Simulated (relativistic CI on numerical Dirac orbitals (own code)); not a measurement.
```
atom Tm  Z=69  charge=2  electrons=67
nucleus A=169  rms_radius_fm=5.2256
hamiltonian dirac-coulomb  breit=on  qed=on  c_scale=1
orbitals kli  potential=per-configuration
slater_scale 0.7
correlation none
mixing on
configurations
  [Xe] 4f13
  [Ar] 3d9 4s2 4p6 4d10 4f14 5s2 5p6
end
absorption M4,5 T=10 lorentz=0.6 gauss=0.4
crystal_field free
```

Multiplet model: relativistic Dirac–Coulomb–Breit theory, one configuration a step, Slater integrals scaled by 0.7, 10 K, Voigt broadening (Lorentzian 0.6 eV, Gaussian 0.4 eV full widths), computed with a radial Dirac CI code. Dichroism is for the ground state at zero temperature, magnetised by a magnetic field of 10 T along z (linear: z less the mean of x and y).

The M₄,₅ X-ray absorption spectrum that results:

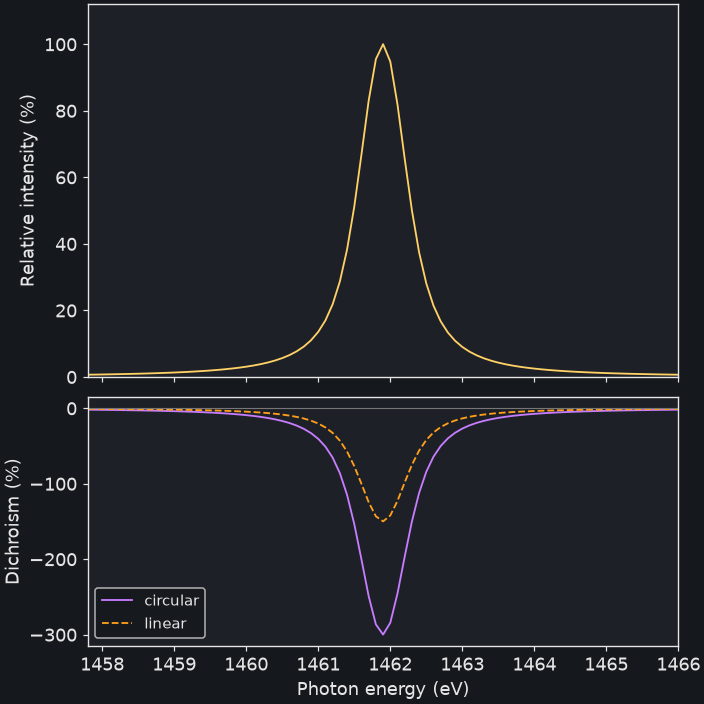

The main maxima lie at 1461.9 eV (100), heights in % of the largest; the centroid is at 1461.9 eV. The ground state has S = 0.50. The circular dichroism (Δm = −1 less Δm = +1) is largest at 1461.9 eV, −300 % of the isotropic maximum. The magnetised ground state has ⟨Lz⟩ = −3.00 and ⟨Sz⟩ = −0.50.

Limits of the model: free-ion energies, so absolute edge positions are off by a few eV from solids.
